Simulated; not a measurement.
# GaAs5: what a guessed cell relaxes into, part 2 of 3

Where does this trial cell of GaAs5 go when cell and atoms are let free?

DFT PBE, scalar-relativistic, plane waves, PAW.

## Step 4: Relaxation on the finer mesh

The end of the coarse run is made exact in the group found at a tolerance of 0.06 Å and reduced to its primitive cell.

The input, input.yaml:

```yaml
crystal:
  lattice:
    - [0.0, 3.9428604094, 3.9428604094]
    - [3.9428604094, 0.0, 3.9428604094]
    - [3.9428604094, 3.9428604094, 0.0]
  atoms:
    - { symbol: Ga, position: [0.0, 0.0, 0.0] }
    - { symbol: As, position: [0.3762931992, 0.3762931992, 0.8711204023] }
    - { symbol: As, position: [0.3762931992, 0.8711204023, 0.3762931992] }
    - { symbol: As, position: [0.8711204023, 0.3762931992, 0.3762931992] }
    - { symbol: As, position: [0.3762931992, 0.3762931992, 0.3762931992] }
    - { symbol: As, position: [0.75, 0.75, 0.75] }
basis:
  ecutwfc: 420
kpoints:
  mp_grid: { grid: [8, 8, 8] }
hamiltonian:
  xc: pbe
scf:
  occupations: { method: gaussian, width: 0.1 }
output:
  forces: true
  stress: true
  eigenvalues: true
  write_density: true
  write_potential: true
  elf: true
  volumetric_format: npy
relax:
  adjacent_minimum: "off"
  f_tol: 0.01
  max_steps: 80
  cell: { stress_tol: 0.05 }
```

Launch:

```
$ dft run input.yaml --threads 1 --pin off --max-ram 2560MiB --backend cpu --events-out ev --progress --plain --runs-dir out
```

Standard output:

```text
Warning: RAYON_NUM_THREADS=1 ignored (pool sized by the plan → 1); use --threads N
Engine: dft, x86_64-unknown-linux-gnu
Pseudopotentials: kind: paw
Pseudopotential: Ga, paw, valence charge 13, recommended cutoff 420 eV (normal), Ga.paw
Pseudopotential: As, paw, valence charge 15, recommended cutoff 420 eV (normal), As.paw
Functional definition: PBE
  parameter kappa = 0.804
  parameter beta = 0.06672455060314922
  exchange = pbe_x(kappa = kappa, mu = beta*pi^2/3)
  correlation = pbe_c(beta = beta)
Crystal: 6 atoms, lattice volume = 122.593 Å³
Basis set: ecut = 420 eV, 2421 PW (Γ), exchange–correlation on 80×80×80 points (8 copies of the dense FFT grid, shifted against one another)
Bands: 53, of which v1, the nominal top of the filled ones, is band 44 counted from 1 (43 counted from 0)
Symmetry: 24 space group operations
Space group: F-43m (ITA 216), of the structure as read, at distance tolerance 5.0e-5 Å
k-points: 29 of 512 (time reversal used)
Non-local potential: Ga, projectors of the file, l = 0: 2, l = 1: 2, l = 2: 3, l = 3: 1
Non-local potential: As, projectors of the file, l = 0: 2, l = 1: 2, l = 2: 3, l = 3: 1
PAW form: soft (Blöchl's): semilocal exchange-correlation on the pseudo side does not see the compensation charge
PAW one-centre angular grid: Ga, 590 points (default); XC on 64 Gauss nodes
PAW one-centre angular grid: As, 590 points (default); XC on 64 Gauss nodes
Initial density: superposition of atomic densities (neutral atoms: chi_scale 0, normalization atom), corrected by the library's trained network
Initial wavefunctions: pseudopotential atomic-orbital guess
Functional: x = pbe(κ = 0.804, μ = 0.2195149727645171), c = pbe(β = 0.06672455060314922)
SCF iter   1: F=—  HF=-28060.887576 eV  |F-HF|=—  |Δ(HF+E_count)|=         —  Δρ=3.17e-3  dr2=3.55e-2  ethr=1.77e-3  ⟨swp⟩=6.8  Hψ=5488  notcnv=0  defer=11
preconditioner: auto → Kerker (q_TF=auto, 2.582 Å⁻¹)  [metal: Δε(μ)=0.057 eV  Ē_g=10.766 eV  σ=0.100 eV  W_gap=0.29  n_scr=26 (ndim 8)  ℏωp=20.7 eV  f_vac=0.000  D(μ)=1.48/eV (n_scr^D=8)]
SCF iter   2: F=—  HF=-28060.881874 eV  |F-HF|=—  |Δ(HF+E_count)|=   5.70e-3  Δρ=1.36e-3  dr2=5.22e-3  ethr=4.03e-5  ⟨swp⟩=1.0  Hψ=1769  notcnv=0  defer=12
SCF iter   3: F=—  HF=-28060.881323 eV  |F-HF|=—  |Δ(HF+E_count)|=   5.51e-4  Δρ=5.23e-4  dr2=5.00e-4  ethr=5.94e-6  ⟨swp⟩=2.0  Hψ=2144  notcnv=0  defer=12
SCF iter   4: F=—  HF=-28060.881214 eV  |F-HF|=—  |Δ(HF+E_count)|=   1.09e-4  Δρ=2.73e-4  dr2=7.11e-5  ethr=5.68e-7  ⟨swp⟩=2.0  Hψ=2026  notcnv=0  defer=12
SCF iter   5: F=—  HF=-28060.881223 eV  |F-HF|=—  |Δ(HF+E_count)|=   9.55e-6  Δρ=8.40e-5  dr2=1.06e-5  ethr=8.08e-8  ⟨swp⟩=2.0  Hψ=2176  notcnv=0  defer=12
SCF iter   6: F=—  HF=-28060.881222 eV  |F-HF|=—  |Δ(HF+E_count)|=   1.42e-6  Δρ=3.04e-5  dr2=8.77e-7  ethr=1.20e-8  ⟨swp⟩=2.0  Hψ=2175  notcnv=0  defer=12
SCF iter   7: F=—  HF=-28060.881222 eV  |F-HF|=—  |Δ(HF+E_count)|=   3.45e-8  Δρ=9.09e-6  dr2=8.93e-8  ethr=1.14e-10  ⟨swp⟩=9.9  Hψ=9948  notcnv=0
SCF iter   8: F=-28060.881222 eV  HF=-28060.881222 eV  |F-HF|=3.37e-9  |Δ(HF+E_count)|=   3.32e-8  Δρ=2.72e-6  dr2=6.63e-9  ethr=1.01e-10  ⟨swp⟩=7.8  Hψ=8703  notcnv=0
SCF 1 converged in 8 iterations: F = -28060.881222 eV  dr2 = 6.63e-9
relax step   1: F+E_penalty+E_count = -28060.88122168 eV  Δ(F+E_penalty+E_count) = +0.000e0 eV  max|allowed force component| = 1.891e-2 eV/Å  Δτ_max = 0.0000 Å  P = +0.872 GPa  Ω = 122.593 Å³  (8 SCF iters, dr2 threshold 1.00e-7 eV, accepted)
Crystal: 6 atoms, lattice volume = 124.715 Å³
Initial density: handed on by an earlier stage of this run
Initial wavefunctions: those handed on with the density
iter 1 solved again at ethr=1.59e-7 eV; its pass at ethr=3.10e-3 eV (dr2=1.40e-4 eV) is discarded
SCF iter   1: F=—  HF=-28060.884851 eV  |F-HF|=—  |Δ(HF+E_count)|=         —  Δρ=2.71e-4  dr2=1.46e-4  ethr=1.59e-7  ⟨swp⟩=2.6  Hψ=7256  notcnv=0
preconditioner: auto → Kerker (q_TF=auto, 2.574 Å⁻¹)  [metal: Δε(μ)=0.075 eV  Ē_g=10.672 eV  σ=0.100 eV  W_gap=0.40  n_scr=26 (ndim 8)  ℏωp=20.5 eV  f_vac=0.000  D(μ)=1.77/eV (n_scr^D=14)]
SCF iter   2: F=—  HF=-28060.884837 eV  |F-HF|=—  |Δ(HF+E_count)|=   1.31e-5  Δρ=1.66e-4  dr2=6.01e-5  ethr=1.59e-7  ⟨swp⟩=1.6  Hψ=1841  notcnv=0
SCF iter   3: F=—  HF=-28060.884831 eV  |F-HF|=—  |Δ(HF+E_count)|=   6.31e-6  Δρ=6.36e-5  dr2=9.02e-6  ethr=6.83e-8  ⟨swp⟩=2.0  Hψ=2083  notcnv=0
SCF iter   4: F=—  HF=-28060.884827 eV  |F-HF|=—  |Δ(HF+E_count)|=   4.19e-6  Δρ=2.24e-5  dr2=1.04e-6  ethr=1.02e-8  ⟨swp⟩=2.0  Hψ=2240  notcnv=0
SCF iter   5: F=-28060.884827 eV  HF=-28060.884827 eV  |F-HF|=2.52e-7  |Δ(HF+E_count)|=   8.50e-8  Δρ=7.64e-6  dr2=1.63e-7  ethr=6.82e-10  ⟨swp⟩=8.5  Hψ=10967  notcnv=0
SCF 2 converged in 5 iterations: F = -28060.884827 eV  dr2 = 1.63e-7
  Residual-converged pass: ⟨swp⟩=1.1  Hψ=1655  notcnv=0  max |occ|·‖R‖ = 7.0e-9 eV (tolerance 1.0e-8 eV)  dr2=1.63e-7  dr2_onsite=1.85e-7  max |Δocc| = 6.8e-12
relax step   2: F+E_penalty+E_count = -28060.88482664 eV  Δ(F+E_penalty+E_count) = -3.605e-3 eV  max|allowed force component| = 9.846e-3 eV/Å  Δτ_max = 0.0015 Å  P = -0.281 GPa  Ω = 124.715 Å³  energy of the carried Pulay correction = -3.496e-4 eV  (5 SCF iters, dr2 threshold 6.00e-7 eV, accepted)
Crystal: 6 atoms, lattice volume = 124.196 Å³
iter 1 solved again at ethr=1.57e-8 eV; its pass at ethr=3.10e-3 eV (dr2=1.38e-5 eV) is discarded
SCF iter   1: F=—  HF=-28060.885475 eV  |F-HF|=—  |Δ(HF+E_count)|=         —  Δρ=8.45e-5  dr2=1.26e-5  ethr=1.57e-8  ⟨swp⟩=2.7  Hψ=6453  notcnv=0
preconditioner: auto → Kerker (q_TF=auto, 2.576 Å⁻¹)  [metal: Δε(μ)=0.080 eV  Ē_g=10.696 eV  σ=0.100 eV  W_gap=0.43  n_scr=26 (ndim 8)  ℏωp=20.5 eV  f_vac=0.000  D(μ)=1.73/eV (n_scr^D=14)]
SCF iter   2: F=—  HF=-28060.885471 eV  |F-HF|=—  |Δ(HF+E_count)|=   3.21e-6  Δρ=5.43e-5  dr2=6.22e-6  ethr=1.43e-8  ⟨swp⟩=1.0  Hψ=1537  notcnv=0
SCF iter   3: F=—  HF=-28060.885470 eV  |F-HF|=—  |Δ(HF+E_count)|=   1.03e-6  Δρ=1.17e-5  dr2=4.18e-7  ethr=7.06e-9  ⟨swp⟩=2.0  Hψ=1819  notcnv=0
SCF iter   4: F=-28060.885470 eV  HF=-28060.885470 eV  |F-HF|=2.28e-8  |Δ(HF+E_count)|=   2.55e-7  Δρ=5.83e-6  dr2=5.74e-8  ethr=2.24e-10  ⟨swp⟩=8.7  Hψ=10112  notcnv=0
SCF 3 converged in 4 iterations: F = -28060.885470 eV  dr2 = 5.74e-8
  Residual-converged pass: ⟨swp⟩=1.0  Hψ=1653  notcnv=0  max |occ|·‖R‖ = 7.0e-9 eV (tolerance 1.0e-8 eV)  dr2=5.74e-8  dr2_onsite=1.14e-8  max |Δocc| = 4.6e-12
relax step   3: F+E_penalty+E_count = -28060.88547011 eV  Δ(F+E_penalty+E_count) = -6.435e-4 eV  max|allowed force component| = 1.155e-2 eV/Å  Δτ_max = 0.0011 Å  P = -0.014 GPa  Ω = 124.196 Å³  energy of the carried Pulay correction = -2.648e-4 eV  (4 SCF iters, dr2 threshold 1.97e-7 eV, accepted)
[... 9 lines left out ...]
relax step   4: F+E_penalty+E_count = -28060.88565856 eV  Δ(F+E_penalty+E_count) = -1.884e-4 eV  max|allowed force component| = 1.103e-2 eV/Å  Δτ_max = 0.0024 Å  P = -0.015 GPa  Ω = 124.183 Å³  energy of the carried Pulay correction = -2.626e-4 eV  (5 SCF iters, dr2 threshold 8.34e-9 eV, accepted)
[... 12 lines left out ...]
relax step   5: F+E_penalty+E_count = -28060.88720741 eV  Δ(F+E_penalty+E_count) = -1.549e-3 eV  max|allowed force component| = 1.986e-3 eV/Å  Δτ_max = 0.0432 Å  P = -0.017 GPa  Ω = 124.377 Å³  energy of the carried Pulay correction = -2.944e-4 eV  (8 SCF iters, dr2 threshold 7.61e-9 eV, accepted)
Initial wavefunctions: pseudopotential atomic-orbital guess (no wavefunctions were taken with the density)
iter 1 solved again at ethr=1.05e-8 eV; its pass at ethr=3.10e-3 eV (dr2=9.24e-6 eV) is discarded
SCF iter   1: F=—  HF=-28060.887234 eV  |F-HF|=—  |Δ(HF+E_count)|=         —  Δρ=1.97e-4  dr2=1.04e-6  ethr=1.05e-8  ⟨swp⟩=2.9  Hψ=8820  notcnv=0
preconditioner: auto → Kerker (q_TF=auto, 2.575 Å⁻¹)  [metal: Δε(μ)=0.073 eV  Ē_g=10.699 eV  σ=0.100 eV  W_gap=0.35  n_scr=26 (ndim 8)  ℏωp=20.5 eV  f_vac=0.000  D(μ)=1.47/eV (n_scr^D=8)]
SCF iter   2: F=—  HF=-28060.887438 eV  |F-HF|=—  |Δ(HF+E_count)|=   2.04e-4  Δρ=1.00e-4  dr2=3.10e-7  ethr=1.18e-9  ⟨swp⟩=3.0  Hψ=2956  notcnv=0
SCF iter   3: F=—  HF=-28060.887510 eV  |F-HF|=—  |Δ(HF+E_count)|=   7.20e-5  Δρ=1.34e-5  dr2=6.10e-9  ethr=3.52e-10  ⟨swp⟩=2.0  Hψ=2042  notcnv=0
SCF iter   4: F=—  HF=-28060.887511 eV  |F-HF|=—  |Δ(HF+E_count)|=   1.28e-6  Δρ=1.26e-6  dr2=1.46e-9  ethr=6.94e-12  ⟨swp⟩=2.1  Hψ=2828  notcnv=0
SCF iter   5: F=—  HF=-28060.887511 eV  |F-HF|=—  |Δ(HF+E_count)|=  8.22e-10  Δρ=7.46e-7  dr2=3.27e-10  ethr=1.66e-12  ⟨swp⟩=2.0  Hψ=1999  notcnv=0
SCF iter   6: F=-28060.887511 eV  HF=-28060.887511 eV  |F-HF|=4.73e-11  |Δ(HF+E_count)|=   2.25e-9  Δρ=1.55e-7  dr2=2.77e-11  ethr=1.00e-12  ⟨swp⟩=4.1  Hψ=7247  notcnv=0
SCF 6 converged in 6 iterations: F = -28060.887511 eV  dr2 = 2.77e-11
relax step   6: F+E_penalty+E_count = -28060.88751131 eV  Δ(F+E_penalty+E_count) = -3.039e-4 eV  max|allowed force component| = 1.984e-3 eV/Å  Δτ_max = 0.0000 Å  P = -0.017 GPa  Ω = 124.377 Å³  stress off target by 1.66e-2 GPa  SCF on the basis re-selected at this cell (its energy is not comparable with the rows above)  (6 SCF iters)
basis re-selected at this cell: Δ(F+E_penalty+E_count) = -3.039e-4 eV, ΔP = +0.000 GPa vs the last step (what re-selecting the basis moved, of the pressure what is left beyond the Pulay correction that the steps carried, after the strain that the cell walked since its last selection, with what the two solves' SCF thresholds leave and, on support functions, any second-order correction that the steps lacked; it is no measure of the basis error at this ecutwfc). This SCF's stress stands 1.66e-2 GPa from its target on what of the cell is left free (relax.cell.stress_tol is 5.00e-2 GPa) and its largest allowed force component is 1.98e-3 eV/Å (relax.f_tol is 1.00e-2 eV/Å): within both
SCF converged after 6 iterations
Free energy (F): -28060.887511 eV
Harris-Foulkes:  -28060.887511 eV  (|F-HF|=4.73e-11)
Internal energy: -28060.880140 eV  (E = F + TS)
E sigma→0 (E₀):  -28060.883826 eV
Entropy (-TS):   -0.007371 eV (-1.229 meV/atom)
Fermi energy:    10.657912 eV
--- Per-component energies (eV) ---
  E_band       = -1178.715069
  E_kinetic    = 621.567300
  E_local      = -9785.607393  (includes V_loc(G=0)·N_el)
  E_nonlocal   = -2934.848058
  E_hartree    = 5302.147065
  E_xc         = -464.484320
  E_vxc        = -452.370562  (∫ρ·V_xc dr)
  E_paw        = -11152.964649  (= ΣΔE_a)
  E_vpaw       = 768.249718  (= ΣTr[D̂ρ^β])
  E_aug_tail   = -0.000081  (compensation charges beyond the density's cutoff)
  E_ewald      = -9646.690005
  E_smearing   = -0.007371  (= −TS)
  E_closure    = 0.000000  (closes the sum)
  Σ components = -28060.887511   (vs F -28060.887511, Δ=0.00e0)
--- Forces (eV/Å), atoms counted from 1 ---
  atom   1  Ga    -0.00000000    -0.00000000    -0.00000000
  atom   2  As    -0.00198389    -0.00198389     0.00198389
  atom   3  As    -0.00198389     0.00198389    -0.00198389
  atom   4  As     0.00198389    -0.00198389    -0.00198389
  atom   5  As     0.00198389     0.00198389     0.00198389
  atom   6  As    -0.00000000     0.00000000    -0.00000000
  max |Σ_I F_I| component: 4.50e-17 eV/Å
--- Stress (GPa, compression-positive) ---
       -0.016619       0.000000       0.000000
        0.000000      -0.016619      -0.000000
        0.000000      -0.000000      -0.016619
  P = ⅓ Tr σ = -0.0166 GPa (-0.166 kbar)
--- Band table (eV; the first three rows and the last of 29) ---
  k-point 0: bands = ["-25.5838", "-25.5626", "-25.5626", "-25.5626", "-25.5618", "-25.5618", "-25.5216", "-25.5216", "-25.5216", "-25.5074", "-25.5074", "-25.5074", "-25.5065", "-25.5065", "-25.5065", "-25.5053", "-25.5053", "-25.4817", "-25.4817", "-25.4817", "-25.2798", "-25.2798", "-25.2798", "-25.2793", "-25.2793", "-3.9890", "-3.9890", "-3.9890", "-3.9877", "-3.9877", "-3.9229", "0.8894", "1.3363", "1.3363", "1.3363", "3.5285", "5.6095", "5.6095", "5.6095", "6.4966", "7.7924", "7.7924", "9.1397", "9.1397", "9.1397", "14.0667", "14.0667", "14.0667", "14.3669", "14.3669", "14.3669", "17.5742", "17.5742"]
  k-point 1: bands = ["-25.5821", "-25.5621", "-25.5621", "-25.5619", "-25.5595", "-25.5595", "-25.5217", "-25.5211", "-25.5211", "-25.5089", "-25.5080", "-25.5080", "-25.5074", "-25.5068", "-25.5068", "-25.5055", "-25.5055", "-25.4840", "-25.4840", "-25.4817", "-25.2798", "-25.2798", "-25.2798", "-25.2793", "-25.2793", "-3.9923", "-3.9889", "-3.9889", "-3.9876", "-3.9876", "-3.8312", "0.5615", "1.1263", "1.3000", "1.3000", "3.9179", "5.6577", "5.7264", "5.7264", "6.6529", "7.5375", "7.5375", "9.6179", "9.6544", "9.6544", "13.2654", "13.5535", "13.5535", "14.2477", "14.2477", "14.3859", "16.8460", "17.3768"]
  k-point 2: bands = ["-25.5780", "-25.5616", "-25.5616", "-25.5592", "-25.5521", "-25.5521", "-25.5220", "-25.5197", "-25.5197", "-25.5153", "-25.5103", "-25.5103", "-25.5075", "-25.5075", "-25.5074", "-25.5059", "-25.5059", "-25.4901", "-25.4901", "-25.4817", "-25.2798", "-25.2798", "-25.2798", "-25.2793", "-25.2793", "-3.9953", "-3.9895", "-3.9895", "-3.9868", "-3.9868", "-3.5722", "-0.2943", "0.9890", "1.2186", "1.2186", "4.3688", "5.7344", "5.9002", "5.9002", "7.4508", "7.4508", "7.5985", "10.4013", "10.5868", "10.5868", "12.1823", "12.2029", "12.2029", "14.4327", "14.4704", "14.4704", "15.2210", "16.8530"]
  k-point 28: bands = ["-25.5602", "-25.5552", "-25.5547", "-25.5540", "-25.5374", "-25.5348", "-25.5290", "-25.5246", "-25.5183", "-25.5180", "-25.5171", "-25.5155", "-25.5101", "-25.5100", "-25.5081", "-25.5068", "-25.5064", "-25.5038", "-25.4978", "-25.4963", "-25.2798", "-25.2797", "-25.2797", "-25.2793", "-25.2792", "-3.9973", "-3.9961", "-3.9882", "-3.9880", "-3.9847", "-2.2884", "-1.7936", "-0.3790", "0.5736", "1.5716", "4.7524", "5.9759", "6.1836", "8.5045", "8.8780", "9.0208", "9.1310", "9.3184", "9.7937", "10.6599", "11.7879", "12.4966", "12.7191", "12.7245", "13.5486", "13.5560", "13.6241", "14.8824"]
--- Relaxed structure (5 steps of the walk, 5 accepted, 1 SCFs on fresh bases) ---
  F+E_penalty+E_count = -28060.88751131 eV   max|allowed force component| = 1.984e-3 eV/Å   (the final SCF, on the basis selected at the relaxed cell)
  cell:  # Å, volume = 124.3773 Å³
    - [-2.505394056553446e-33, 3.9619015491289504, 3.9619015491289504]
    - [3.9619015491289504, -1.1559319601481325e-34, 3.9619015491289504]
    - [3.9619015491289504, 3.9619015491289504, -2.262416691033147e-33]
  atoms:
    - { symbol: Ga, position: [-1.1615235912510912e-17, -1.1665648652920166e-17, -1.1518993408093247e-17] }
    - { symbol: As, position: [0.3727733730838469, 0.3727733730838469, 0.8816798807484594] }
    - { symbol: As, position: [0.3727733730838469, 0.8816798807484594, 0.37277337308384684] }
    - { symbol: As, position: [0.8816798807484594, 0.3727733730838469, 0.37277337308384684] }
    - { symbol: As, position: [0.3727733730838469, 0.3727733730838469, 0.3727733730838469] }
    - { symbol: As, position: [0.7500000000000001, 0.7500000000000001, 0.7500000000000001] }
```

Wall time 1.8 min (1 thread of Intel Xeon Platinum 8259CL at 2.50GHz (Skylake/Cascade Lake), shared host); peak memory 0.52 GiB.

The steps of the relaxation:

```
step  energy from step 1 (eV/cell)  largest force component (eV/Å)  pressure (GPa)  volume (Å³)
   1                        0.0000                          0.0189            0.87       122.59
   2                       -0.0036                          0.0098           -0.28       124.71
   3                       -0.0042                          0.0116           -0.01       124.20
   4                       -0.0044                          0.0110           -0.02       124.18
   5                       -0.0060                          0.0020           -0.02       124.38
   6                       -0.0063                          0.0020           -0.02       124.38
```

Step 1 is the start. Step 6 repeats the geometry before it on a plane-wave basis chosen anew for that cell, so its energy need not be comparable with the rows above.

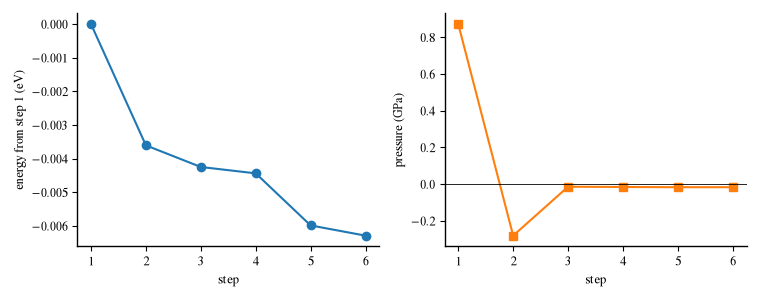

Energy and pressure along the relaxation.

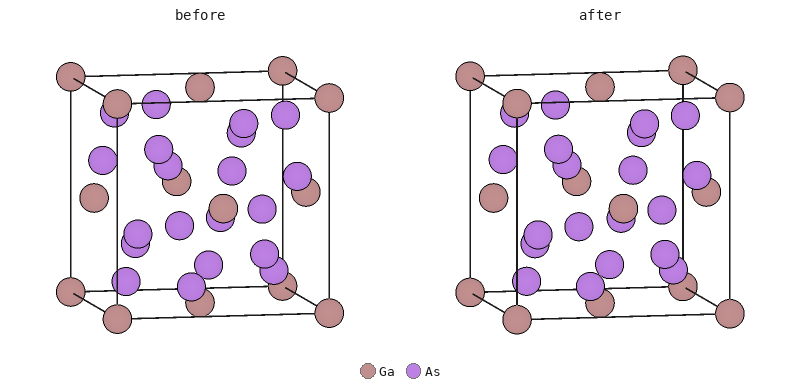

The structure before (left) and after (right) the relaxation, drawn at the same scale. The change is too small to see at this scale.

Lengths and angles in the start's conventional setting:

|  | before | after | change |
| --- | --- | --- | --- |
| a (Å) | 7.886 | 7.924 | +0.5 % |
| b (Å) | 7.886 | 7.924 | +0.5 % |
| c (Å) | 7.886 | 7.924 | +0.5 % |
| volume (Å³/atom) | 20.43 | 20.73 | +1.5 % |
| shortest distance (Å) | 2.759 | 2.752 | -0.3 % |
| space group (0.01 Å) | F-43m | F-43m | same |

Forces and stress were held to the start's 24 operations: a distortion of lower symmetry was not tested.

Axes a, b and c in the maps are those of this run's conventional cell (a, b, c = 7.924, 7.924, 7.924 Å).

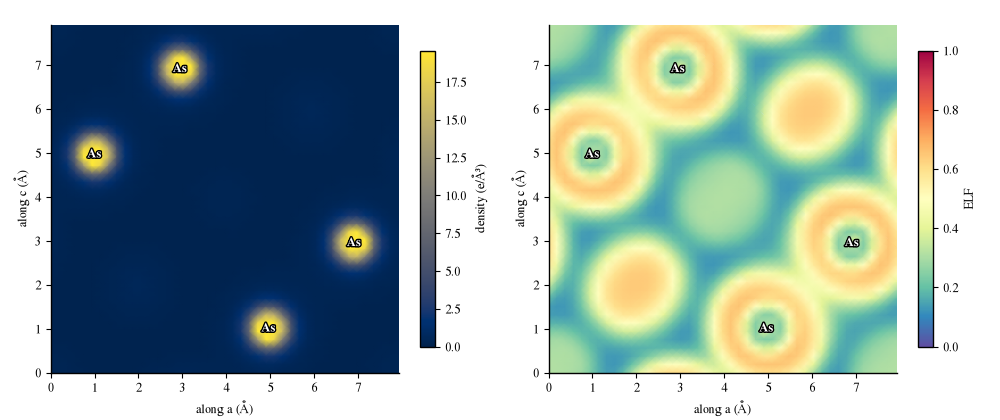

Density (left) and ELF (right) in a lattice plane of the grid's cell (edges 7.92 and 7.92 Å, at 0.127 of the third edge), which holds As. Only atoms in the plane are labelled; the density scale stops at 19.58 e/Å³. Both are smooth fields of the valence electrons: close to the nuclei they are not physical.

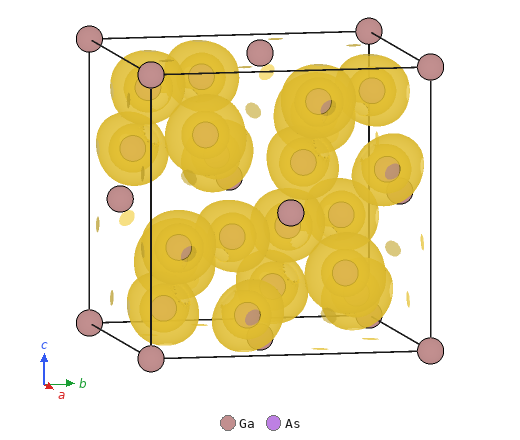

Surface of ELF = 0.60, drawn in one cell.

Outside the cores ELF peaks at 0.67 in the shell around As, 0.9 Å from As; 0.66 beside As, off the lines to its neighbours, 0.8 Å from As.

(Continued in part 3 of 3.)
